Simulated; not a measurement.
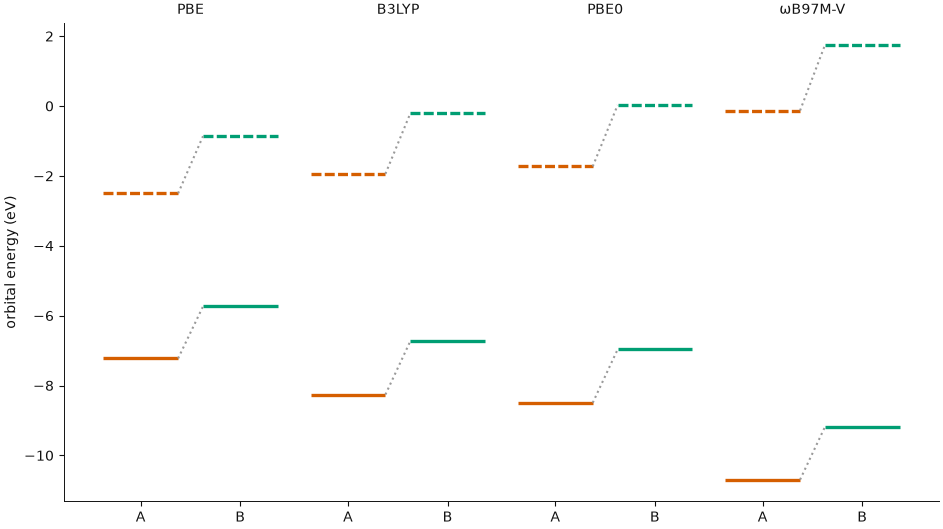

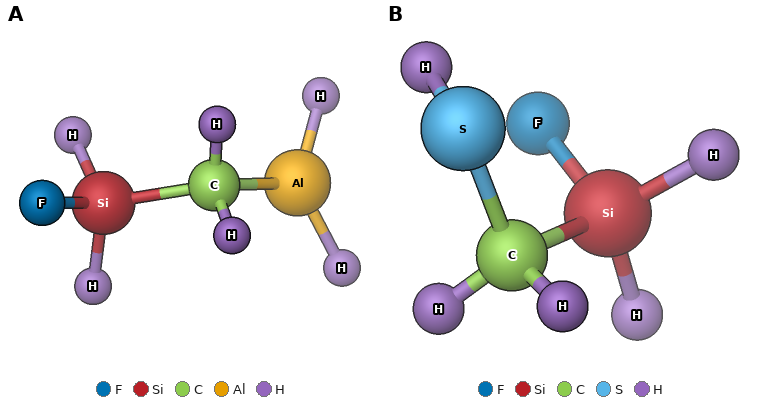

One change: A, CH₆AlFSi (SMILES F[SiH2][CH2][AlH2]), becomes B, CH₅FSSi (SMILES F[SiH2]CS). AlH₂ on C is replaced by SH. HOMO (solid) and LUMO (dashed) computed in def2-TZVPP at PBE0-D4/def2-TZVP geometries, both minima by their frequencies, gas phase. Empty levels above zero depend strongly on the basis.

> What does the change do to HOMO and LUMO?

PBE: the HOMO rises by 1.49 eV, the LUMO rises by 1.64 eV, and the separation goes from 4.72 to 4.87 eV. B3LYP: the HOMO rises by 1.53 eV, the LUMO rises by 1.73 eV, and the separation goes from 6.32 to 6.52 eV. PBE0: the HOMO rises by 1.53 eV, the LUMO rises by 1.76 eV, and the separation goes from 6.77 to 7.00 eV. ωB97M-V: the HOMO rises by 1.51 eV, the LUMO rises by 1.87 eV, and the separation goes from 10.57 to 10.93 eV.

> Do the functionals agree on the effect?

They agree on the direction for both levels; the HOMO shift lies between 1.49 and 1.53 eV and the LUMO shift between 1.64 and 1.87 eV, while the separations themselves differ by up to 6.1 eV between functionals.

Note: one conformer of each flexible molecule.
